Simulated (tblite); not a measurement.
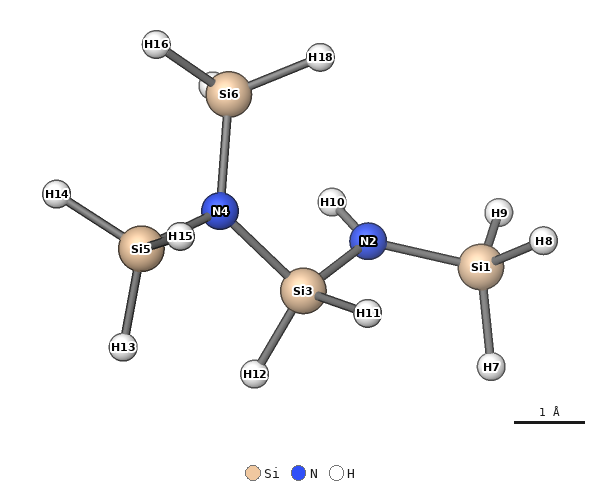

**Figure 1.** The starting structure (ball-and-stick view, seen at a tilt; atoms are numbered from 1 in the order of the input). Bond lengths as drawn: H–N 1.00 Å, H–Si 1.46 to 1.47 Å and N–Si 1.72 to 1.74 Å.

## Run report: Si4N2H12, molecular dynamics (part 1 of 3)

System: Si4N2H12.
Method: GFN2-xTB Langevin dynamics, gas phase (tblite 0.8.0).

## Input
```
{"job": {"kind": "md", "xc": "GFN2-xTB", "basis": "xTB", "temperature": 200, "steps": 2000, "every": 50}, "charge": 0, "multiplicity": 1}
Si     3.195556    -0.210146    -0.014111
N      1.578553    -0.105055    -0.608525
Si     0.182184    -0.923583    -0.019048
N     -1.223374     0.022094    -0.421907
Si    -2.769004    -0.662752    -0.011486
Si    -1.061074     1.681566    -0.928782
H      3.642460    -1.606548     0.030856
H      3.247362     0.354998     1.335546
H      4.009256     0.563667    -0.952908
H      1.466385     0.338733    -1.503005
H      0.339537    -1.046967     1.431222
H      0.030077    -2.240837    -0.650598
H     -2.674851    -2.111753    -0.174500
H     -3.761346    -0.101017    -0.925310
H     -3.112921    -0.343550     1.378172
H     -2.409483     2.238233    -1.020076
H     -0.425612     1.713767    -2.253550
H     -0.262464     2.445468     0.031593
```

The first line tells a small driver script what to run in tblite; the rest is the geometry in Å.

Hardware: 1 CPU thread, shared host.

Command:
```bash
OMP_NUM_THREADS=1 python <driver script> task.json out
```

## The program's output
```
t/fs     T/K      E/eV
    0.0   169.6   -517.19750
   25.0   156.8   -516.97704
   50.0   105.0   -516.83772
   75.0   144.0   -516.84969
  100.0   138.8   -516.81254
  125.0   273.8   -516.83406
  150.0   212.4   -516.69553
  175.0   229.8   -516.52575
  200.0   238.3   -516.54962
  225.0   195.9   -516.61161
  250.0   323.9   -516.76237
  275.0   432.4   -516.68785
  300.0   278.6   -516.21317
  325.0   229.8   -516.31074
  350.0   286.6   -516.49511
  375.0   307.0   -516.71813
  400.0   271.6   -516.76045
  425.0   233.5   -516.71046
  450.0   220.8   -516.62786
  475.0   219.0   -516.53347
  500.0   303.8   -516.63498
  525.0   368.8   -516.71504
  550.0   326.0   -516.49269
  575.0   275.4   -516.19180
  600.0   198.8   -516.27761
  625.0   298.0   -516.42730
  650.0   384.5   -516.64876
  675.0   332.6   -516.58132
  700.0   307.6   -516.67739
  725.0   225.9   -516.68493
  750.0   167.4   -516.74021
  775.0   188.8   -516.68696
  800.0   220.8   -516.78912
  825.0   202.9   -516.62947
  850.0   184.8   -516.64943
  875.0   179.2   -516.85469
  900.0   165.8   -516.80726
  925.0   147.8   -516.90446
  950.0   199.2   -516.89963
  975.0   173.8   -516.65021
 1000.0   157.1   -516.77697
```

## Trajectory as extended XYZ (Å, eV, eV/Å), 41 frames, from step=0 to step=40
```
18
Properties=species:S:1:pos:R:3:forces:R:3 step=0 time_fs=0.0 energy=-517.19750 temperature=169.6
Si    3.1956   -0.2101   -0.0141   -0.0002  -0.0077  -0.0029
N     1.5786   -0.1051   -0.6085    0.0028  -0.0030   0.0047
Si    0.1822   -0.9236   -0.0190   -0.0006   0.0040  -0.0007
N    -1.2234    0.0221   -0.4219   -0.0021   0.0022   0.0043
Si   -2.7690   -0.6628   -0.0115   -0.0035  -0.0020  -0.0020
Si   -1.0611    1.6816   -0.9288    0.0040   0.0004  -0.0010
H     3.6425   -1.6065    0.0309   -0.0052   0.0016  -0.0041
H     3.2474    0.3550    1.3355    0.0060  -0.0012  -0.0015
H     4.0093    0.5637   -0.9529    0.0026   0.0053   0.0074
H     1.4664    0.3387   -1.5030   -0.0030   0.0015  -0.0043
H     0.3395   -1.0470    1.4312   -0.0003   0.0050   0.0043
H     0.0301   -2.2408   -0.6506    0.0018   0.0044   0.0033
H    -2.6749   -2.1118   -0.1745   -0.0029  -0.0015  -0.0054
H    -3.7613   -0.1010   -0.9253    0.0007  -0.0007  -0.0031
H    -3.1129   -0.3436    1.3782    0.0038  -0.0019   0.0052
H    -2.4095    2.2382   -1.0201    0.0012   0.0001  -0.0012
H    -0.4256    1.7138   -2.2536   -0.0048  -0.0016  -0.0005
H    -0.2625    2.4455    0.0316   -0.0003  -0.0048  -0.0025
18
Properties=species:S:1:pos:R:3:forces:R:3 step=1 time_fs=25.0 energy=-516.97704 temperature=156.8
Si    3.1718   -0.2402    0.0101    0.6144   0.5195   0.7863
N     1.5771   -0.0949   -0.5918    0.3435   0.5798  -0.2803
Si    0.1711   -0.8774    0.0024    0.3404  -0.4311   0.6345
N    -1.2224    0.0365   -0.4060   -0.4282   0.8003  -0.4467
Si   -2.7609   -0.7073   -0.0461    0.5768  -0.0069   0.4700
Si   -1.0549    1.6976   -0.9574    0.7984  -0.4719   0.0399
H     3.6310   -1.6006   -0.1154    0.0739  -0.4511  -0.0003
H     3.3305    0.2120    1.4330   -0.2064  -0.2299  -0.4421
H     4.0455    0.6530   -0.7594   -0.1152  -0.0111  -0.1310
H     1.5395    0.5810   -1.3449   -0.4507  -0.2809   0.2521
H     0.2827   -1.0599    1.5149   -0.0337   0.0857  -0.9171
H     0.0950   -2.1305   -0.7550   -0.0618  -0.1700   0.1667
H    -2.5581   -2.1243   -0.3245   -0.1537  -0.1233  -0.0221
H    -3.7988   -0.1598   -0.9096   -0.0237   0.1025   0.1158
H    -2.8585   -0.5219    1.4279   -0.3387  -0.0395  -0.3949
H    -2.3878    2.1785   -1.1527   -0.5667   0.2748   0.0280
H    -0.3548    1.8089   -2.2717   -0.1393  -0.1401   0.2886
H    -0.2389    2.4174    0.0409   -0.2293  -0.0070  -0.1473
18
Properties=species:S:1:pos:R:3:forces:R:3 step=2 time_fs=50.0 energy=-516.83772 temperature=105.0
Si    3.2064   -0.2565    0.1153   -0.5867  -0.1911  -1.3061
N     1.5986   -0.0688   -0.5542    0.2934  -0.9314   0.7992
Si    0.1800   -0.8713    0.0062   -0.3466   0.5100  -0.7079
N    -1.2558    0.0636   -0.4372    0.8848   0.2693  -0.1329
Si   -2.7366   -0.7700   -0.1466   -0.7759   0.7272   0.7546
Si   -1.0677    1.7301   -0.9684   -0.8012   0.3880   0.0389
H     3.4937   -1.6961   -0.1856    0.0891   0.5983   0.3313
H     3.1950    0.0999    1.5293    0.2415  -0.0243   0.0455
H     3.8766    0.6818   -0.8475    0.1232  -0.3786   0.6451
H     1.4528    0.8064   -0.9785   -0.2202   0.8121  -0.4857
H     0.1555   -0.9413    1.4312    0.0558  -0.0824   0.9301
H     0.0907   -2.2196   -0.5417    0.0605  -0.0651  -0.1661
H    -2.6904   -2.1019   -0.6710    0.1408  -0.5337  -0.1146
H    -3.8017   -0.0139   -0.7714   -0.1429   0.1876  -0.3988
H    -3.2020   -0.7129    1.2799    0.4750  -0.2245  -0.3025
H    -2.4246    2.3316   -1.2729    0.6309  -0.5174   0.0860
H    -0.2360    1.7449   -2.1949   -0.1421  -0.0010   0.2427
H    -0.5318    2.6905    0.0567    0.0204  -0.5428  -0.2587
18
Properties=species:S:1:pos:R:3:forces:R:3 step=3 time_fs=75.0 energy=-516.84969 temperature=144.0
Si    3.1839   -0.3044    0.1816   -0.3220  -0.7812   0.9255
N     1.6196    0.0006   -0.4607   -0.4178   0.5474  -0.3684
Si    0.1677   -0.8596   -0.0061    0.8198   0.7514   0.4966
N    -1.2188    0.0904   -0.4854    0.0825  -1.4103   0.3795
Si   -2.7293   -0.7469   -0.2383    0.1504  -0.4007  -1.4249
Si   -1.1118    1.7186   -0.9548   -0.8370   1.0709  -0.9216
H     3.4839   -1.7225   -0.0388   -0.0508   0.0213  -0.0628
H     3.2871   -0.0658    1.6387   -0.2580  -0.0798  -0.0442
H     4.2370    0.5128   -0.2949    0.5250   0.6954  -0.7715
H     1.5080    0.8463   -1.0261    0.0663  -0.6399   0.4284
H     0.2426   -0.9563    1.4981   -0.2144  -0.0628  -0.6006
H     0.2736   -2.1574   -0.6535   -0.2505  -0.1379  -0.0603
H    -2.6811   -2.0092   -1.0808   -0.0556   0.5519   0.4586
H    -3.7165    0.1459   -0.8640   -0.0213  -0.1991   0.3638
H    -2.7843   -1.1202    1.1437   -0.2430  -0.0523   0.5460
H    -2.4773    2.1652   -1.4350    0.6586  -0.2016   0.4553
H    -0.2676    1.9575   -2.1112    0.2888  -0.1156  -0.3676
H    -0.5245    2.4663    0.1173    0.0789   0.4429   0.5682
18
Properties=species:S:1:pos:R:3:forces:R:3 step=4 time_fs=100.0 energy=-516.81254 temperature=138.8
Si    3.1118   -0.3843    0.2606    0.9275   1.6785  -0.0564
N     1.6027    0.0326   -0.4144    0.3407   0.0115   0.1640
Si    0.2338   -0.8459    0.0155   -1.4650  -0.7902   0.1825
N    -1.1408    0.0667   -0.5297   -0.8560  -0.3418   0.0956
Si   -2.7108   -0.7242   -0.3621    0.0576   0.9311   0.7377
Si   -1.1151    1.7551   -0.9396    2.0812  -0.1171   0.5543
H     3.4951   -1.6970   -0.0814    0.2025  -1.1896  -0.1923
H     3.1228   -0.2107    1.7315    0.0284   0.0096  -0.3410
H     3.9888    0.5545   -0.5410   -0.2033  -0.3629   0.6052
H     1.5139    0.8178   -1.0146   -0.0095   0.3482  -0.2488
H     0.1520   -1.1185    1.4844    0.0985   0.1381  -0.4662
H     0.1545   -2.1260   -0.7337    0.1376   0.1393   0.2002
H    -2.8910   -1.7609   -1.3347    0.0382  -0.3702  -0.3885
H    -3.7742    0.3207   -0.4591    0.3470  -0.3836  -0.1501
H    -2.8672   -1.2223    1.0158    0.1634  -0.1010  -0.1599
H    -2.4454    2.1194   -1.0770   -1.6792   0.6292  -0.3826
H    -0.3453    1.9564   -2.2138   -0.2052  -0.0146   0.5328
H    -0.5921    2.4912    0.2756   -0.0044  -0.2148  -0.6865
18
Properties=species:S:1:pos:R:3:forces:R:3 step=5 time_fs=125.0 energy=-516.83406 temperature=273.8
Si    3.1656   -0.3847    0.3029   -1.7650  -0.8380  -0.1646
N     1.5649    0.0356   -0.3128    0.3846  -1.0232   1.2672
Si    0.1246   -0.8837    0.0449    1.2058  -0.0547  -1.2901
N    -1.1829    0.0685   -0.5621   -0.1570   0.8390   0.0300
Si   -2.7218   -0.6975   -0.4583   -0.5229  -1.1196   0.2034
Si   -1.0208    1.7915   -0.9405   -0.7212  -0.7586  -0.1269
H     3.2704   -1.8319   -0.0562    0.3956   0.4957   0.0157
H     3.0036   -0.3408    1.7469    0.1177   0.0560   0.2477
H     4.1418    0.5701   -0.1275    0.3274   0.2626  -0.3561
H     1.4959    0.5849   -1.1211    0.1273   0.6486  -0.9265
H     0.1351   -1.0499    1.4427   -0.1491  -0.0370   1.3101
H     0.1905   -2.2669   -0.5354   -0.1770   0.5228  -0.0367
H    -2.9464   -1.5326   -1.6494    0.0677   0.1190  -0.1055
H    -3.8374    0.2473   -0.3738    0.1937   0.0207   0.1519
H    -2.6878   -1.7343    0.6414   -0.0799   0.6946  -0.3151
H    -2.3766    2.2732   -1.3247    0.4600  -0.1686   0.0921
H    -0.0660    1.8710   -2.0175    0.1910   0.0946  -0.5707
H    -0.4757    2.5814    0.1272    0.1013   0.2462   0.5740
18
Properties=species:S:1:pos:R:3:forces:R:3 step=6 time_fs=150.0 energy=-516.69553 temperature=212.4
Si    3.1399   -0.4014    0.3573    0.9543   0.8320   0.6407
N     1.5578   -0.0401   -0.1846    0.2099   0.5887  -1.4513
Si    0.0819   -0.8742    0.0282   -0.0845   1.1847   1.9932
N    -1.2218    0.1191   -0.5107    0.1202   0.0792  -0.4568
Si   -2.7569   -0.7119   -0.5705    0.0837   1.2658  -1.0815
Si   -0.9275    1.7876   -0.9368   -0.9142   0.2377  -0.7784
H     3.9036   -1.4955   -0.1747   -0.0687  -0.9084  -0.2626
H     3.2300   -0.4850    1.8387   -0.2804   0.0399  -0.4788
H     3.9940    0.6891   -0.1805   -0.3148   0.1193   0.2155
H     1.5735    0.4119   -1.1147    0.0845  -0.2977   0.8763
H    -0.0128   -0.8528    1.5390    0.0195  -0.3481  -0.6189
H     0.0176   -2.1173   -0.6123   -0.0033  -1.3526  -0.6130
H    -3.0704   -0.9129   -2.0360    0.0055  -0.0419   0.7739
H    -3.6204    0.2388    0.1154   -0.3428  -0.0838  -0.0667
H    -2.5452   -1.8835    0.1986   -0.1122  -0.8735   0.3505
H    -2.2311    2.3017   -1.5640    0.7286  -0.3302   0.5529
H     0.0420    2.0184   -2.0577   -0.1328  -0.2470   0.4308
H    -0.5397    2.4580    0.2954    0.0473   0.1360  -0.0260
18
Properties=species:S:1:pos:R:3:forces:R:3 step=7 time_fs=175.0 energy=-516.52575 temperature=229.8
Si    3.1551   -0.3859    0.4222   -0.9731  -0.2533  -0.0683
N     1.5673   -0.0686   -0.2012   -0.6040  -1.4859   1.5075
Si    0.0441   -0.8728    0.0399    0.2757  -1.1968  -0.0035
N    -1.2290    0.1482   -0.5646   -0.6266  -0.6542   0.2433
Si   -2.7951   -0.7076   -0.6545    0.1122   0.6312   0.9931
Si   -0.8061    1.8118   -0.8991    0.3849  -0.8021   0.5284
H     3.5353   -1.6584   -0.2080    0.3932   0.1577  -0.0378
H     2.8448   -0.7370    1.8246    0.3950   0.2902  -0.1119
H     3.8799    0.8451    0.0503    0.0721  -0.3692   0.2230
H     1.4358    0.6126   -0.8717    0.2326   1.4181  -1.3529
H    -0.1829   -1.3293    1.4580    0.2103   0.4264  -0.5764
H    -0.0818   -2.1248   -0.8300    0.2949   0.5969   0.4470
H    -3.3158   -0.7404   -1.9759   -0.0838   0.1644  -1.0206
H    -3.9051   -0.1335    0.1731    0.5808   0.1407  -0.1141
H    -2.7953   -2.1073   -0.2161    0.3918   0.0741   0.0642
H    -2.0166    2.3457   -1.3706   -1.0847   0.6553  -0.5663
H     0.1912    1.7203   -2.0105   -0.2067   0.3762   0.4064
H    -0.4993    2.4836    0.4015    0.2353  -0.1699  -0.5611
18
Properties=species:S:1:pos:R:3:forces:R:3 step=8 time_fs=200.0 energy=-516.54962 temperature=238.3
Si    3.0956   -0.4211    0.4535    0.9500  -0.4373  -0.5212
N     1.5327   -0.0046   -0.0907   -1.2901  -0.0311  -0.6383
Si    0.0337   -0.9086   -0.0052    1.7020  -0.4200   0.3009
N    -1.2443    0.1166   -0.5061    0.3510   0.5305  -0.3282
Si   -2.7852   -0.6347   -0.7297    0.8756  -1.4020  -0.7288
Si   -0.8055    1.7578   -0.8824   -0.2159   0.9051   0.7599
H     3.6929   -1.5245   -0.4011   -0.3217   0.3892   0.4826
H     3.1982   -0.7001    1.8722   -0.3772  -0.3346   0.2147
H     3.9903    0.7208    0.3434    0.0119   0.3441  -0.3088
H     1.4355    0.5263   -0.9504    0.7595   0.0157   0.3722
H    -0.0313   -1.1439    1.4135   -0.2699  -0.2643   0.5015
H     0.2330   -2.1568   -0.7906   -0.3028   0.3143   0.0795
H    -3.1750   -0.3783   -2.1377   -0.0606  -0.2128   0.3220
H    -3.6465   -0.0230    0.2113   -0.7922   0.2646   0.6523
H    -2.3785   -2.1253   -0.4260   -0.7920   1.2187  -0.3210
H    -2.0022    2.4861   -1.3244    0.0182  -0.2261   0.1608
H     0.1840    1.8996   -1.9061    0.3939  -0.2079  -0.9554
H    -0.0571    2.5190    0.1793   -0.6396  -0.4459  -0.0447
18
Properties=species:S:1:pos:R:3:forces:R:3 step=9 time_fs=225.0 energy=-516.61161 temperature=195.9
Si    3.0845   -0.4768    0.4872   -0.4026   0.7987   0.6928
N     1.5448    0.0621   -0.0428   -1.4285  -0.7861  -0.2464
Si    0.1128   -0.9399    0.0159   -0.4710   0.9837   1.2968
N    -1.2097    0.0860   -0.4906    0.4089   0.2983  -0.2628
Si   -2.7842   -0.5632   -0.8122   -0.4876   1.6763  -0.3601
Si   -0.8208    1.7737   -0.8827   -0.7561  -1.5012  -1.2490
H     3.6994   -1.4939   -0.2852    0.4845  -0.7532  -0.7128
H     2.7679   -1.1079    1.7885    0.2302   0.3144  -0.1725
H     3.8495    0.7736    0.3948    0.1153  -0.1478   0.1967
H     1.3516    0.6925   -0.8040    0.9244   0.1546   0.0509
H    -0.1359   -1.2866    1.4499    0.2085   0.0492  -0.4556
H     0.0023   -2.0717   -0.8294    0.2638  -0.8989  -0.5922
H    -3.1545   -0.2809   -2.2447    0.1554  -0.0567   0.5511
H    -3.7232    0.1343    0.1223    0.2677  -0.1743  -0.3441
H    -2.9299   -1.9453   -0.6034    0.1417  -1.2520   0.2434
H    -2.1300    2.3701   -1.1282    0.0832   0.1918  -0.1235
H    -0.0510    1.6251   -2.2204   -0.3660   0.4863   0.9323
H    -0.2781    2.2315    0.3420    0.6279   0.6170   0.5550
18
Properties=species:S:1:pos:R:3:forces:R:3 step=10 time_fs=250.0 energy=-516.76237 temperature=323.9
Si    3.1057   -0.5195    0.5337   -0.2323   0.5798  -0.3993
N     1.5805    0.0128   -0.1401   -0.0862   0.1210   0.2683
Si    0.1436   -0.9339    0.0744    0.1468   0.0699  -0.9663
N    -1.1817    0.0578   -0.5406    0.7152  -0.1218   0.1311
Si   -2.7850   -0.4812   -0.8623   -0.9667  -0.1633   0.6573
Si   -0.9155    1.7260   -0.8908   -1.0957   0.9555   1.8026
H     3.5594   -1.5100   -0.4808    0.0863   0.2489   0.4894
H     2.8380   -1.0453    1.8755    0.0840  -0.2066  -0.0898
H     3.9942    0.6671    0.7549   -0.3111  -0.4376  -0.3093
H     1.4224    0.9783   -0.4200    0.3835  -0.5414   0.2832
H    -0.0887   -1.3089    1.4528   -0.1632  -0.0068   0.3409
H     0.4127   -2.1705   -0.7330   -0.3168   0.4218   0.2071
H    -3.2197   -0.1807   -2.2147    0.0847   0.0131  -0.2928
H    -3.7849    0.2263    0.0301    0.5330  -0.3386  -0.3015
H    -2.8086   -1.9160   -0.6012    0.0407  -0.0353   0.0104
H    -2.1947    2.4043   -1.1357   -0.0780  -0.2272  -0.0021
H    -0.1084    2.0646   -1.9593    1.2883   0.1235  -1.8116
H    -0.3412    2.5448    0.2228   -0.1124  -0.4550  -0.0176
18
Properties=species:S:1:pos:R:3:forces:R:3 step=11 time_fs=275.0 energy=-516.68785 temperature=432.4
Si    3.1244   -0.5421    0.5455    2.1765  -1.0489  -0.0494
N     1.6241   -0.0862   -0.1044   -0.6409   0.1845   0.0540
Si    0.1010   -0.9382    0.0840    0.0133   0.7796   0.2213
N    -1.1501    0.0691   -0.6174    0.3753   0.3921   0.3119
Si   -2.7885   -0.4583   -0.8581    0.8478  -1.6774   0.1742
Si   -0.9612    1.7819   -0.9141    1.0873   0.1534  -0.3090
H     3.9357   -1.5065   -0.3182   -0.7086   0.4767   0.2411
H     3.1314   -1.2269    1.8447   -0.2468   0.1093   0.0529
H     4.0182    0.6409    0.6489   -0.4010  -0.1034  -0.0100
H     1.6065    0.9193    0.0114   -0.6352  -0.1106  -0.3465
H    -0.1379   -0.9976    1.5702   -0.0432  -0.2223  -0.5292
H     0.1106   -2.2111   -0.6451    0.1391   0.1784   0.1896
H    -3.0113   -0.1089   -2.2327   -0.4158   0.0135  -0.5356
H    -3.6357    0.2576    0.0591   -0.4030   0.0169   0.2934
H    -2.6771   -1.9797   -0.6655   -0.3365   1.0732  -0.0694
H    -2.3182    2.3179   -1.0004    0.1092   0.1583  -0.0570
H    -0.1428    1.9563   -2.1924   -0.5685  -0.0680   0.7053
H    -0.2008    2.4843    0.1773   -0.3488  -0.3054  -0.3375
18
Properties=species:S:1:pos:R:3:forces:R:3 step=12 time_fs=300.0 energy=-516.21317 temperature=278.6
Si    3.2103   -0.6036    0.5538   -2.9054   0.8655   0.3675
N     1.5468   -0.1683   -0.0074    1.8699  -0.3725   0.6062
Si    0.0318   -0.9186    0.1360   -1.0708   1.5073  -0.0749
N    -1.1229    0.1356   -0.7074   -0.6117  -0.0813  -0.0629
Si   -2.7573   -0.4886   -0.8642   -0.3868   2.1234  -0.4238
Si   -0.8962    1.8751   -0.9559   -1.0022  -1.1940  -0.7336
H     3.5529   -1.5423   -0.4170    0.9419  -1.0901  -1.0498
H     2.8344   -1.2854    1.7920    0.5336   0.1424   0.2112
H     3.7448    0.7438    0.4352    0.5590  -0.0971   0.2874
H     1.6157    0.7732   -0.3133   -0.6356   0.5050  -0.3427
H    -0.5956   -1.0441    1.4431    0.2255   0.0229   0.5611
H    -0.0023   -2.2041   -0.4295    0.1806  -1.1910  -0.7041
H    -3.4540   -0.2982   -2.1894    0.6288   0.1327   0.4140
H    -3.6927    0.1330    0.1302    0.3968   0.0646  -0.2449
H    -2.9034   -1.8354   -0.5862    0.2208  -2.0093   0.3549
H    -2.2072    2.5639   -0.8665    0.2697  -0.0673   0.0095
H    -0.5154    1.9635   -2.4058    0.2166   0.1975   0.6535
H    -0.1536    2.1969    0.2282    0.5692   0.5413   0.1715
```

The tblite run behind this (18 atoms in its input) needed 71 s on one thread (processor not recorded).
